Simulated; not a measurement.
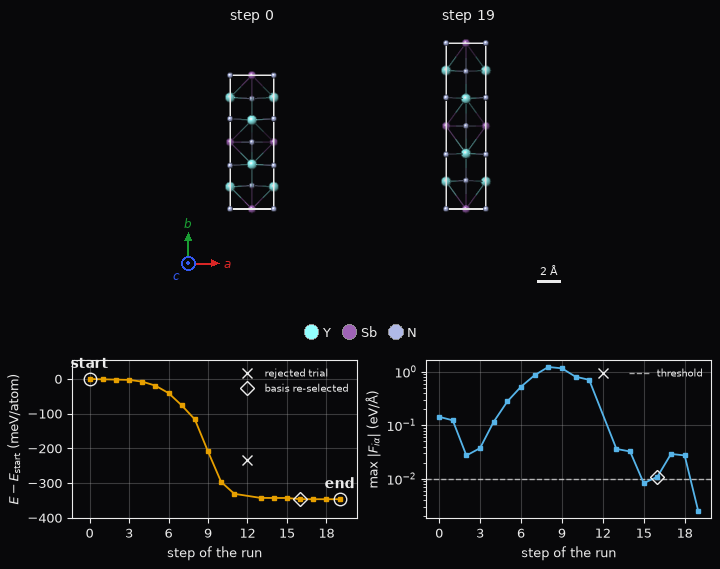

First and last geometry of a relaxation of crystalline Y₂SbN₃ (built on the Cu2GeS3-44 type type), with the history of the run. A ball-and-stick model of the conventional cell (2 times the calculation's cell), seen along the c axis. Lengths and directions refer to the drawn axes.

Computed with DFT, r2SCAN+rVV10, plane waves, PAW. Settings: plane-wave cutoff 500 eV; k-point mesh 8 × 8 × 8; occupations fermi dirac; smearing width 0.03 eV; no spin polarisation; cell and atoms relaxed; force threshold 0.01 eV/Å; at most 120 steps.

Question: What do the curves and the structures tell?

Answer: The run was cut off at its time limit before the program reported convergence, but its last step already meets the force threshold: the largest component is 0.0025 eV/Å against 0.01 eV/Å. The pressure is within 0.01 GPa of its target. The energy falls by 346 meV per atom in 17 accepted moves (19 points after the start). The largest force component goes from 0.14 to 0.0025 eV/Å. The pressure goes from 1.41 to 0.00 GPa. The line search rejected the trial step at point 12 of the run, counted from 0. At 1 point the geometry stayed and the basis and grid were re-selected for the new cell (energy shift of 3.4 meV per atom at most each time). The largest moves relative to the cell, 0.58 Å, are those of N atoms. By element the largest moves are N 0.58 Å, Y 0.39 Å, Sb 0.36 Å. The drawn cell changes as follows: a 3.810 → 3.468 Å (−9.0 %), b 11.646 → 14.458 Å (+24.1 %), c 4.882 → 3.536 Å (−27.6 %); the volume changes by −18.1 %. Among the contacts that change: N–Y 4.151 → 2.433 Å, Y–Y 4.882 → 3.536 Å, Sb–Y 3.893 → 4.839 Å, Y–Y 3.810 → 3.468 Å. New near contacts form: N–Y (4.15 → 2.43 Å). Bond angles that change, for instance: Y–N–Sb 115.9° → 176.8°, Y–N–Y 113.2° → 154.0°, Y–N–Y 115.6° → 86.8°. The space group stays Imm2 (No. 44). Cost: 12 min on 2 threads of AMD EPYC 7R13 Processor (Zen 3) (shared host), peak memory 1 GiB.
